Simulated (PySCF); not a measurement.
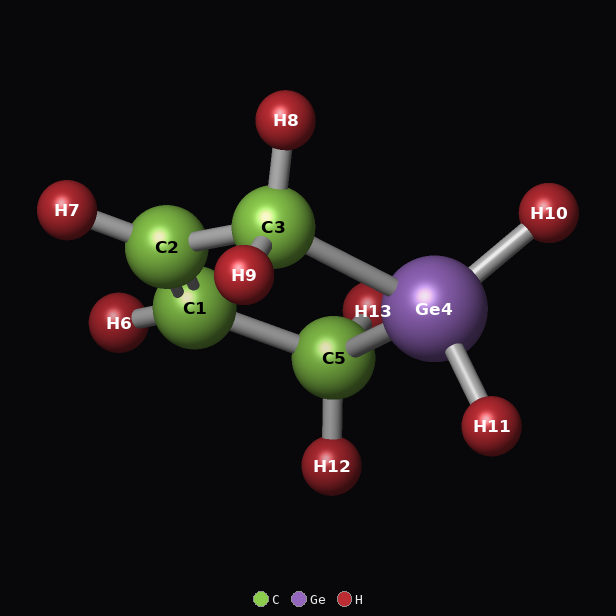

The geometry was computed by an optimisation with GFN2-xTB. No frequency run is at hand to confirm it as a minimum. Properties computed with delta-SCF UKS SCAN, pcX-2 on the ionised atom, pcseg-1 elsewhere, spin-free X2C (PySCF 2.14.0).

Give the core-electron binding energies (to vacuum) of C1 1s, C3 1s.

```tsv
atom	level	binding energy (eV)
C1	1s	290.0
C3	1s	290.1
```

The geometry is semi-empirical. Around Ge such bond lengths and angles can be off by a tenth of an ångström or more and by several degrees, and values that hang on the shape move with them.

Cost: the PySCF run behind this (13 atoms in its input) took 19 s of wall time on one thread (processor not recorded).
